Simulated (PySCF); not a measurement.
Run report: CH$_{2}$F$_{2}$, NMR shielding calculation

System: CH$_{2}$F$_{2}$ (Methane, difluoro-), SMILES FCF.
Method: GIAO B3LYP/pcSseg-1 NMR shielding, non-relativistic, gas phase (PySCF 2.14.0).

The geometry comes from this level: GFN2-xTB, MD frame at 8100 fs, 700 K. Figures and captions count atoms from 1; the log counts them from 0 in places.

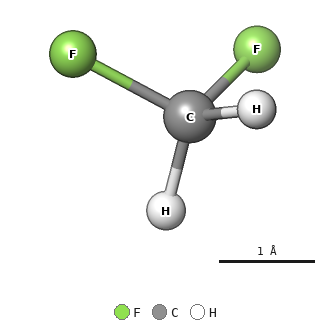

Figure 1. The structure (ball-and-stick view, seen at a tilt). Bond lengths as drawn: C–F 1.34 to 1.41 Å and C–H 1.05 to 1.10 Å.

## The input
```
{"job": {"kind": "nmr", "xc": "B3LYP", "basis": "pcSseg-1", "pop": false}, "charge": 0, "multiplicity": 1}
F      1.108263     6.389046    -4.328800
C      1.584221     6.679756    -5.546258
F      1.426133     5.540272    -6.363819
H      0.973366     7.473378    -6.009460
H      2.566572     6.891870    -5.231054
```

The first line tells a small driver script what to run in PySCF; the rest is the geometry in Å.

Machine: 1 CPU thread, shared host.

Launch command:
```bash
OMP_NUM_THREADS=1 python <driver script> task.json out
```

## What the program printed
```
coarse grid: 4504 points
cycle   1  E = -238.8598215994  dE =  2.526e-01  |g| = 6.674e-01  |ddm| = 1.684e+00
cycle   2  E = -238.7628961287  dE =  9.693e-02  |g| = 1.059e+00  |ddm| = 7.659e-01
cycle   3  E = -238.9282188464  dE = -1.653e-01  |g| = 3.550e-02  |ddm| = 4.713e-01
cycle   4  E = -238.9283167886  dE = -9.794e-05  |g| = 2.718e-02  |ddm| = 2.709e-02
cycle   5  E = -238.9284175854  dE = -1.008e-04  |g| = 5.071e-03  |ddm| = 1.372e-02
cycle   6  E = -238.9284213617  dE = -3.776e-06  |g| = 6.190e-04  |ddm| = 2.537e-03
final grid: 45160 points
cycle   7  E = -238.9584077992  dE = -1.636e-05  |g| = 5.673e-03  |ddm| = 9.200e-03
cycle   8  E = -238.9584015818  dE =  6.217e-06  |g| = 8.645e-03  |ddm| = 5.987e-03
cycle   9  E = -238.9584130317  dE = -1.145e-05  |g| = 3.804e-04  |ddm| = 3.619e-03
cycle  10  E = -238.9584130531  dE = -2.132e-08  |g| = 1.824e-04  |ddm| = 3.358e-04
cycle  11  E = -238.9584130581  dE = -5.008e-09  |g| = 5.086e-05  |ddm| = 1.001e-04
cycle  12  E = -238.9584130584  dE = -3.395e-10  |g| = 1.298e-05  |ddm| = 2.892e-05
```

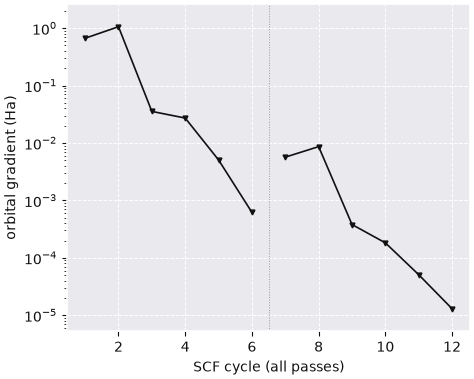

Figure 2. Convergence of the self-consistent field: orbital gradient against the SCF cycle. The dotted line marks the change from a coarse to the final integration grid. The first 6 cycles use a coarse grid, the final grid takes over at cycle 7, and the field converges after 12 cycles in all.

```
converged SCF energy = -238.9584130584

GIAO shielding tensors (ppm)
atom      isotropic    diamagn.    paramagn.     s11        s22        s33       span
  0 F      313.079     495.859    -182.779    188.928    296.525    453.785    264.858
  1 C       59.948     224.938    -164.990     33.937     61.888     84.020     50.084
  2 F      299.638     482.805    -183.167    153.945    348.548    396.420    242.475
  3 H       25.330      22.408       2.923     21.429     25.689     28.872      7.443
  4 H       25.650      25.785      -0.135     20.872     25.648     30.430      9.558
```

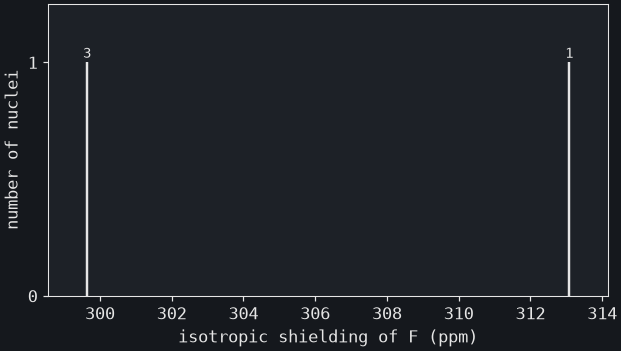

Figure 3. Isotropic shieldings of the fluorine nuclei in this fixed geometry, labelled by atom number; shielding grows to the right, so chemical shift grows to the left. The least shielded is F3 (299.6 ppm), the most shielded F1 (313.1 ppm).

## Summary

```json
{"quantity": "outcome", "value": "converged"}
{"quantity": "total energy", "value": "−238.958413 hartree"}
{"quantity": "HOMO", "value": "−9.65 eV"}
{"quantity": "LUMO", "value": "1.28 eV"}
{"quantity": "dipole moment", "value": "2.09 D"}
{"quantity": "isotropic shielding, F", "value": "299.6 to 313.1 ppm"}
{"quantity": "isotropic shielding, C", "value": "59.9 ppm"}
{"quantity": "isotropic shielding, H", "value": "25.3 to 25.7 ppm"}
{"quantity": "wall time", "value": "1.3 s"}
{"quantity": "peak memory", "value": "0.3 GiB"}
```

Hardware used: one thread of Arm Neoverse V1. The machine was shared with other jobs.
